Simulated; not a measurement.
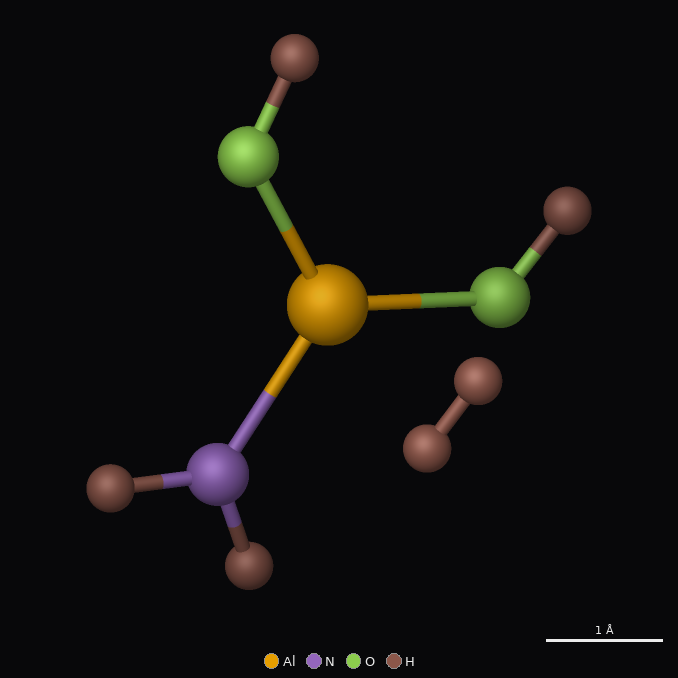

Simulated data, not a measurement (program: the program).

The picture shows a molecular structure as a ball-and-stick model. Every bond is drawn as one stick, whatever its order.

Count the atoms of each element.

AlH6NO2, 10 atoms: 1 aluminium, 6 hydrogen, 1 nitrogen and 2 oxygen. Judged by distances it falls into 2 fragments: AlH4NO2, H2.

How many sets of symmetry-equivalent atoms are there?

7: 1 Al, 1 N, 2 O, 1 H, 1 H, 2 H, 2 H.

How many bonds of each kind are drawn?

2 Al–O, 2 N–H, 2 O–H, 1 Al–N, 1 H–H. Sticks follow a distance rule.

Which point group does it belong to?

Cs.

Time and hardware: the PBE0-D4/def2-TZVP run behind this (10 atoms in its input) took 50 s (wall time) on 4 threads of Intel Xeon at 2.5 GHz. The host was shared, so the time is rough. The program was a development build.
